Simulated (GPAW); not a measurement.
# Ballistic transport through a Rh chain with an Al atom on top of one atom, from relaxation to T(E)

How well does a Rh chain with an Al atom on top of one atom conduct once its atoms have relaxed, and how much do cheaper levels lose?

Method: GPAW LCAO, PAW setups; relaxation of the junction within the symmetry of its start, lead ends held, in the first sound run; inputs show where later runs differ, in GPAW 26.7.0.

### Step 1. The structure

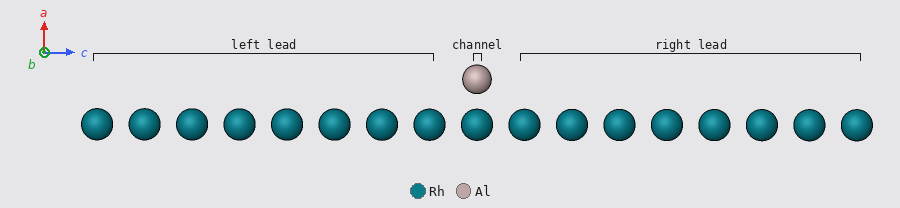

The starting structure, seen from the side, with the c axis across the page (rhodium blue, aluminium light grey).

The cell holds 18 atoms: 17 Rh and 1 Al. Its edges and angles: a = 9.000 Å, b = 9.000 Å, c = 39.100 Å, α = 90.0°, β = 90.0°, γ = 90.0°. Regions: left lead, 8 atoms (8 Rh); channel, 2 atoms (1 Rh and 1 Al); right lead, 8 atoms (8 Rh). Vacuum lies along a and b. The structure is stacked along c, and the current runs across the ab planes.

### Step 2. Relaxing the atoms

Transmission follows bond lengths closely, so the atoms between the held lead ends are relaxed first, within whatever symmetry the start has.

Contents of run.py:

```python
import json
from ase import Atoms
from ase.constraints import FixAtoms
from ase.optimize import BFGS
from gpaw import GPAW, FermiDirac

device = Atoms(
    ['Rh', 'Rh', 'Rh', 'Rh', 'Rh', 'Rh', 'Rh', 'Rh', 'Rh', 'Al', 'Rh', 'Rh', 'Rh', 'Rh', 'Rh', 'Rh', 'Rh', 'Rh'],
    positions=[
        [4.50000, 4.50000, 1.15000],
        [4.50000, 4.50000, 3.45000],
        [4.50000, 4.50000, 5.75000],
        [4.50000, 4.50000, 8.05000],
        [4.50000, 4.50000, 10.35000],
        [4.50000, 4.50000, 12.65000],
        [4.50000, 4.50000, 14.95000],
        [4.50000, 4.50000, 17.25000],
        [4.50000, 4.50000, 19.55000],
        [6.68970, 4.50000, 19.55000],
        [4.50000, 4.50000, 21.85000],
        [4.50000, 4.50000, 24.15000],
        [4.50000, 4.50000, 26.45000],
        [4.50000, 4.50000, 28.75000],
        [4.50000, 4.50000, 31.05000],
        [4.50000, 4.50000, 33.35000],
        [4.50000, 4.50000, 35.65000],
        [4.50000, 4.50000, 37.95000]],
    cell=[[9.0, 0.0, 0.0], [0.0, 9.0, 0.0], [0.0, 0.0, 39.1]],
    pbc=True)

device.set_constraint(FixAtoms([0, 1, 2, 3, 4, 5, 6, 11, 12, 13, 14, 15, 16, 17]))
device.calc = GPAW(mode='lcao', basis='dzp', xc='PBE', h=0.18,
                   kpts={'size': (1, 1, 2), 'gamma': True},
                   symmetry={'tolerance': 1e-3, 'extra_ids': [1, 1, 1, 1, 1, 1, 1, 0, 0, 0, 0, 1, 1, 1, 1, 1, 1, 1]},
                   occupations=FermiDirac(0.1), maxiter=250,
                   mixer=dict(beta=0.1, nmaxold=8, weight=100.0),
                   convergence=dict(density=0.0001), txt='relax.txt')
path = []
opt = BFGS(device, maxstep=0.15)
opt.attach(lambda: path.append((device.get_potential_energy(), device.positions.tolist(), device.get_forces().tolist())))
relaxed = bool(opt.run(fmax=0.05, steps=50))
json.dump(dict(relaxed=relaxed, path=path, positions=device.positions.tolist(), moments=device.get_magnetic_moments().tolist(),
               forces=device.get_forces(apply_constraint=False).tolist()), open('result.json', 'w'))
```

Launch:

```console
$ OMP_NUM_THREADS=1 OPENBLAS_NUM_THREADS=1 python run.py
```

The log of the run:

```text
Step          Energy          fmax
BFGS:    0      -61.645212        2.316797
BFGS:    1      -61.762340        1.560661
BFGS:    2      -61.866496        0.687270
BFGS:    3      -61.897808        0.682705
BFGS:    4      -61.966990        1.139473
BFGS:    5      -62.077198        1.594838
BFGS:    6      -62.197662        1.828617
BFGS:    7      -62.353888        1.958621
BFGS:    8      -62.654618        1.915994
BFGS:    9      -63.075604        1.128165
BFGS:   10      -63.112516        0.852768
BFGS:   11      -63.134087        0.600824
BFGS:   12      -63.183212        0.520015
BFGS:   13      -63.206180        0.157263
BFGS:   14      -63.207515        0.046250
```

Run time: 65 min. Hardware: 1 thread of Arm Neoverse V1, shared host; peak memory 2.1 GiB.

The steps of the relaxation:

```csv
step,energy less that of the first step (eV),largest force (eV/Å)
1,0.0000,2.3168
2,-0.1188,1.5607
3,-0.2276,0.6873
4,-0.2627,0.6827
5,-0.3407,1.1395
6,-0.4503,1.5948
7,-0.5548,1.8286
8,-0.6912,1.9586
9,-0.9716,1.9160
10,-1.3833,1.1282
11,-1.4220,0.8528
12,-1.4454,0.6008
13,-1.5006,0.5200
14,-1.5304,0.1573
15,-1.5303,0.0462
```

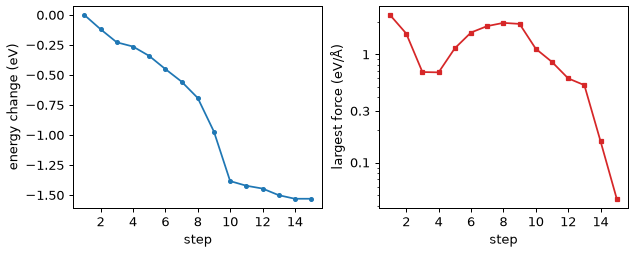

Energy and largest force along the relaxation.

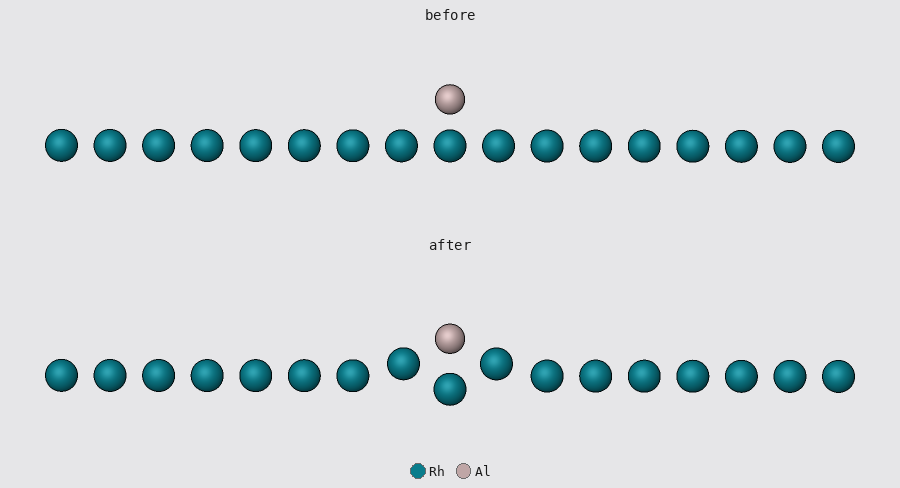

Before and after, at one scale.

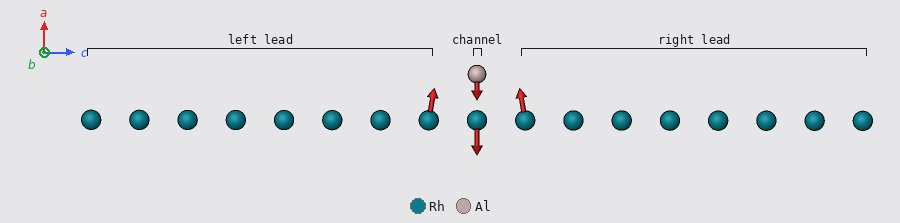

Displacements in the relaxation, exaggerated; the longest in the cell stands for 0.63 Å.

The atoms that moved most (Å):

```csv
atom,dx,dy,dz,length
Rh9,-0.630,0.000,0.000,0.630
Rh8,0.567,0.000,0.099,0.576
Rh11,0.567,0.000,-0.099,0.576
Al10,-0.441,0.000,0.000,0.441
```

The relaxation lowered the energy of the cell by 1.53 eV (energies extrapolated to zero smearing; the optimiser's log prints free energies). The largest force left on a free atom is 0.046 eV/Å.

### Step 3. GPAW, dzp

The script solves lead and junction separately, takes H and S in the orbital basis, and joins semi-infinite leads through their self-energies; the dzp basis is the working standard.

This step: GPAW LCAO, PAW setups; Landauer transmission from Green's functions with principal layers (ASE), zero bias (GPAW 26.7.0).

Contents of run.py:

```python
import json
import numpy as np
from ase import Atoms
from ase.transport.calculators import TransportCalculator
from gpaw import GPAW, FermiDirac
from gpaw.lcao.tools import get_lcao_hamiltonian
from scipy.linalg import eigh

# The junction with lead layers at both ends, along the third cell vector
device = Atoms(
    ['Rh', 'Rh', 'Rh', 'Rh', 'Rh', 'Rh', 'Rh', 'Rh', 'Rh', 'Al', 'Rh', 'Rh', 'Rh', 'Rh', 'Rh', 'Rh', 'Rh', 'Rh'],
    positions=[
        [4.50000, 4.50000, 1.15000],
        [4.50000, 4.50000, 3.45000],
        [4.50000, 4.50000, 5.75000],
        [4.50000, 4.50000, 8.05000],
        [4.50000, 4.50000, 10.35000],
        [4.50000, 4.50000, 12.65000],
        [4.50000, 4.50000, 14.95000],
        [5.06695, 4.50000, 17.34895],
        [3.86999, 4.50000, 19.55000],
        [6.24848, 4.50000, 19.55000],
        [5.06695, 4.50000, 21.75105],
        [4.50000, 4.50000, 24.15000],
        [4.50000, 4.50000, 26.45000],
        [4.50000, 4.50000, 28.75000],
        [4.50000, 4.50000, 31.05000],
        [4.50000, 4.50000, 33.35000],
        [4.50000, 4.50000, 35.65000],
        [4.50000, 4.50000, 37.95000]],
    cell=[[9.0, 0.0, 0.0], [0.0, 9.0, 0.0], [0.0, 0.0, 39.1]],
    pbc=True)

# One principal layer of the lead: the first 5 atoms of the device
lead = Atoms(
    ['Rh', 'Rh', 'Rh', 'Rh', 'Rh'],
    positions=[
        [4.50000, 4.50000, 1.15000],
        [4.50000, 4.50000, 3.45000],
        [4.50000, 4.50000, 5.75000],
        [4.50000, 4.50000, 8.05000],
        [4.50000, 4.50000, 10.35000]],
    cell=[[9.0, 0.0, 0.0], [0.0, 9.0, 0.0], [0.0, 0.0, 11.5]],
    pbc=True)

settings = dict(mode='lcao', basis='dzp', xc='PBE', h=0.2,
                occupations=FermiDirac(0.1), maxiter=250,
                mixer=dict(beta=0.1, nmaxold=8, weight=100.0),
                convergence=dict(density=0.0001))
energies = np.arange(-2, 2 + 1e-9, 0.025)
eta = 0.0001
n1, n2 = 1, 1
# k and -k transmit alike, so half of the mesh across the current serves
mesh = [(i, j) for i in range(n1) for j in range(n2) if (i, j) <= (-i % n1, -j % n2)]
weights = np.array([1 if (i, j) == (-i % n1, -j % n2) else 2 for i, j in mesh]) / (n1 * n2)


def ground_state(atoms, size, txt):
    atoms.calc = GPAW(kpts={'size': size, 'gamma': True}, symmetry={'tolerance': 1e-3}, txt=txt, **settings)
    atoms.get_potential_energy()
    return atoms.calc.get_fermi_level()


def blocks(atoms, fermi, points, nz, cells):
    """H - E_F S and S between cell 0 and the cells above it, at each point across the current."""
    kz = np.arange(nz) / nz
    calc = atoms.calc.fixed_density(kpts=[(*k, z) for k in points for z in kz], symmetry='off', txt=None)
    H, S = get_lcao_hamiltonian(calc)
    H = (H - fermi * S).reshape(len(H), len(points), nz, *S.shape[1:])
    S = S.reshape(H.shape[1:])
    phases = [np.exp(-2j * np.pi * kz * R) / nz for R in cells]
    return [(np.einsum('skzij,z->ksij', H, p), np.einsum('kzij,z->kij', S, p)) for p in phases]


def pair(a, b):
    return np.block([[a, b], [b.T.conj(), a]])


def count_channels(h, s, cells, nk=240):
    """Half the number of times that the lead's bands cross each energy, unfolded to its shortest repeat."""
    b = len(h) // cells
    bands = []
    for k in (np.arange(nk + 1) + 0.5) / nk:
        hk, sk = h[:b, :b].copy(), s[:b, :b].copy()
        for R in range(1, cells):
            phase, block = np.exp(2j * np.pi * k * R), slice(R * b, (R + 1) * b)
            hk += h[:b, block] * phase + (h[:b, block] * phase).T.conj()
            sk += s[:b, block] * phase + (s[:b, block] * phase).T.conj()
        w, u = eigh(sk)
        x = u[:, w > 1e-5] / w[w > 1e-5]**0.5  # drop near-dependent combinations
        bands.append(np.r_[eigh(x.T.conj() @ hk @ x, eigvals_only=True), [1e9] * (w <= 1e-5).sum()])
    below = np.array(bands)[:, :, None] < energies
    return (below[1:] != below[:-1]).sum((0, 1)) / 2


fermi_lead = ground_state(lead, (1, 1, 10), 'lead.txt')
fermi_device = ground_state(device, (1, 1, 2), 'device.txt')
T, channels, eigen, tail, misfit, shifts = [], [], [], 0.0, 0.0, []
for first in range(0, len(mesh), 342):
    points = [(i / n1, j / n2) for i, j in mesh[first:first + 342]]
    (H0k, S0k), (H1k, S1k), (H2k, _) = blocks(lead, fermi_lead, points, 5, range(3))
    [(Hk, Sk)] = blocks(device, fermi_device, points, 2, [0])
    tail = max(tail, abs(H2k).max())
    for H0, S0, H1, S1, H, S in zip(H0k, S0k, H1k, S1k, Hk, Sk):
        n = len(S0)
        # Shift the lead onto the potential of the device's first layer
        shift = ((H[:, 0, 0] - H0[:, 0, 0]) / S0[0, 0]).real.mean()
        shifts.append(shift)
        misfit = max(misfit, abs(H[:, :n, :n] - H0 - shift * S0).max())
        Tk, Ck, Ek = [], [], []
        for s in range(len(H)):
            t = s % len(H0)  # a lead without moments serves both spins
            h1, s1 = pair(H0[t] + shift * S0, H1[t] + shift * S1), pair(S0, S1)
            leads = dict(h1=h1, s1=s1, energies=energies, eta=eta, eta1=eta, eta2=eta)
            calc = TransportCalculator(h=H[s], s=S, eigenchannels=3, **leads)
            Tk.append(calc.get_transmission())
            Ek.append(np.sort(calc.eigenchannels_ne, axis=0)[::-1])
            Ck.append(count_channels(h1, s1, 10))
        T.append(Tk)
        channels.append(Ck)
        eigen.append(Ek)
T, channels = np.array(T), np.array(channels)
mean, open_channels = np.einsum('kse,k->se', T, weights), np.einsum('kse,k->se', channels, weights)

print(f'basis functions: device {len(S)}, principal layer {n}')
print(f'Fermi level: lead {fermi_lead:.4f} eV, device {fermi_device:.4f} eV; lead shifted by {np.mean(shifts):.4f} eV')
print(f'largest coupling past the next layer {tail:.2e} eV, largest misfit of the first layer {misfit:.3f} eV')
print('  E-E_F (eV)   ' + 'T (one spin)  channels')
for e, t, c in zip(energies, mean.T, open_channels.T):
    print(f'{e:10.3f}  ', *[f'{x:11.4e}' for x in t], *[f'{x:9.4f}' for x in c])

kT = 8.617333e-5 * 300
fine = np.linspace(energies[0], energies[-1], 4001)
both = np.exp(np.interp(fine, energies, np.log(np.maximum(mean.sum(0) * 2 / len(mean), 1e-30))))
fermi = lambda mu: 1 / (1 + np.exp(np.clip((fine - mu) / kT, -200, 200)))
slope = fermi(0) * (1 - fermi(0)) / kT
G = np.trapezoid(both * slope, fine) / 2
seebeck = -np.trapezoid(both * slope * fine, fine) / (2 * G * 300) * 1e6
print(f'conductance at 300 K: {G:.5g} G0 a cell; thermopower {seebeck:.4g} uV/K')
bias = [0.1, 0.2, 0.5, 1.0, 1.5, 2.0]
current = [38.74 * np.trapezoid(both * (fermi(V / 2) - fermi(-V / 2)), fine) for V in bias]
for V, I in zip(bias, current):
    print(f'current from the zero-bias T(E) at {V} V: {I:.5g} uA')
zero = abs(energies).argmin()
json.dump(dict(energies=energies.tolist(), T=mean.tolist(), channels=open_channels.tolist(), G=G, seebeck=seebeck,
               bias=bias, current=current, tail=tail, misfit=misfit, shift=np.mean(shifts), n_device=len(S), n_lead=n,
               fermi=[fermi_lead, fermi_device], energy=device.get_potential_energy(),
               moments=device.get_magnetic_moments().tolist(), mesh=mesh, weights=weights.tolist(),
               T_k=T[:, :, zero].tolist(), eigen=np.array(eigen[0]).tolist()), open('result.json', 'w'))
```

The log of the run:

```text
basis functions: device 472, principal layer 135
Fermi level: lead -3.7264 eV, device -3.5828 eV; lead shifted by 0.0016 eV
largest coupling past the next layer 2.07e-04 eV, largest misfit of the first layer 0.056 eV
  E-E_F (eV)   T (one spin)  [channel counts left out]
    -2.000    1.8726e+00
    -1.975    1.9347e+00
    -1.950    1.9814e+00
    -1.925    2.0090e+00
    -1.900    2.0156e+00
    -1.875    2.0015e+00
    -1.850    1.9690e+00
    -1.825    1.9223e+00
    -1.800    1.8663e+00
    -1.775    1.8056e+00
    -1.750    1.7441e+00
    -1.725    1.6848e+00
    -1.700    1.6295e+00
    -1.675    1.5793e+00
    -1.650    1.5347e+00
    -1.625    1.4955e+00
[...]
1.825    7.4013e-01
     1.850    7.3285e-01
     1.875    7.2522e-01
     1.900    7.1722e-01
     1.925    7.0886e-01
     1.950    7.0011e-01
     1.975    6.9099e-01
     2.000    6.8146e-01
conductance at 300 K: 2.3469 G0 a cell; thermopower -3.319 uV/K
current from the zero-bias T(E) at 0.1 V: 18.369 uA
current from the zero-bias T(E) at 0.2 V: 37.521 uA
current from the zero-bias T(E) at 0.5 V: 95.833 uA
current from the zero-bias T(E) at 1.0 V: 185.54 uA
current from the zero-bias T(E) at 1.5 V: 268.72 uA
current from the zero-bias T(E) at 2.0 V: 346.71 uA
```

Wall time 7.7 min (1 thread); peak memory 1.6 GiB.

This step gave:

| Quantity | Value |
| --- | --- |
| conductance | 2.347 G₀ |
| largest coupling past the next principal layer | 2.07e-4 eV |
| largest misfit of the first principal layer | 0.05572 eV |
| shift that aligns the lead | 0.001622 eV |
| basis functions of the junction | 472 |
| basis functions of a principal layer | 135 |
| transmission at the Fermi level (one spin) | 2.344 |

One spin. The transmission, zone mean by energy, zero at the Fermi level:

```csv
energy (eV),"transmission, zone mean"
-2.000,1.87
-1.900,2.02
-1.800,1.87
-1.600,1.46
-1.400,1.34
-1.200,1.40
-1.000,1.65
-0.800,3.06
-0.600,2.55
-0.400,2.79
-0.225,2.99
-0.200,2.97
0.000,2.34
0.050,2.56
0.200,2.04
0.400,1.78
0.600,1.67
0.800,1.48
1.000,1.15
1.200,0.773
1.400,0.802
1.600,0.790
1.800,0.747
2.000,0.681
```

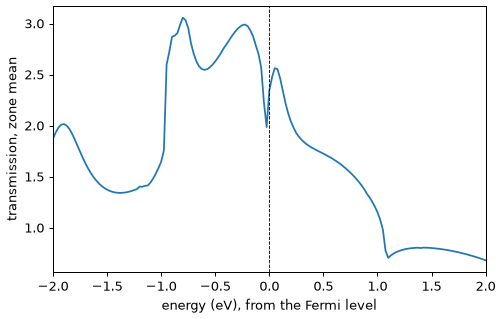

Transmission, zone mean against energy.

Not self-consistent under bias; the bias window is split evenly. The current through one cell, from the zero-bias transmission by bias:

```csv
bias (V),"current through one cell, from the zero-bias transmission (μA)"
0.100,18.4
0.200,37.5
0.500,95.8
1.000,186
1.500,269
2.000,347
```

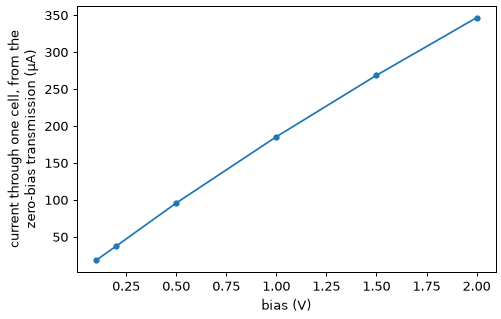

Current through one cell, from the zero-bias transmission, plotted against bias.

Transmission of the three most open eigenchannels against energy, zero at the Fermi level:

```csv
energy (eV),channel 1,channel 2,channel 3
-2.000,0.928,0.927,0.0170
-1.800,0.997,0.782,0.0866
-1.600,0.987,0.322,0.153
-1.400,0.967,0.248,0.127
-1.200,0.968,0.393,0.0426
-1.000,0.993,0.486,0.103
-0.800,0.906,0.792,0.528
-0.600,0.900,0.896,0.512
-0.400,0.973,0.931,0.752
-0.200,0.986,0.913,0.887
0.000,0.970,0.733,0.638
0.200,0.823,0.772,0.438
0.400,0.886,0.722,0.169
0.600,0.958,0.605,0.102
0.800,0.976,0.442,0.0653
1.000,0.950,0.179,0.0227
1.200,0.773,4.6e-6,1.2e-10
1.400,0.802,4.7e-6,1.1e-12
1.600,0.790,4.7e-6,1.1e-12
1.800,0.747,4.8e-6,1.1e-12
2.000,0.681,4.8e-6,2.1e-11
```

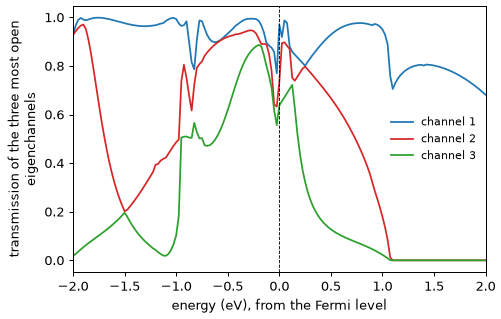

Transmission of the three most open eigenchannels against energy.

Couplings past the next layer reach 2.1e-4 eV, small enough to drop; the matrix elements of the cell's first layer differ from the bulk lead's by up to 0.056 eV. That layer keeps its own values in the calculation, and only beyond it is the lead taken as perfect. The Fermi levels of lead and junction count from different zeros of potential, one for each periodic cell; with both set to zero, the small remaining shift is what aligns them. By hand: G = 2.347 × 77.48 μS = 182 μS, a resistance of 5.50 kΩ; at 0.1 V a linear junction would pass 18.2 μA, and the integral over the bias window gives 18.4 μA.

(Continued in part 2 of 3.)

[Logs are printed without paths, hosts, clocks, repeated set-up lines and the standing remarks that a program may print on its own settings, such as how far it seeks lower states.]

[Hosts, paths, dates, database ids (printed as entryN), source tags and the programs' standing remarks are cut or masked in the printed files.]
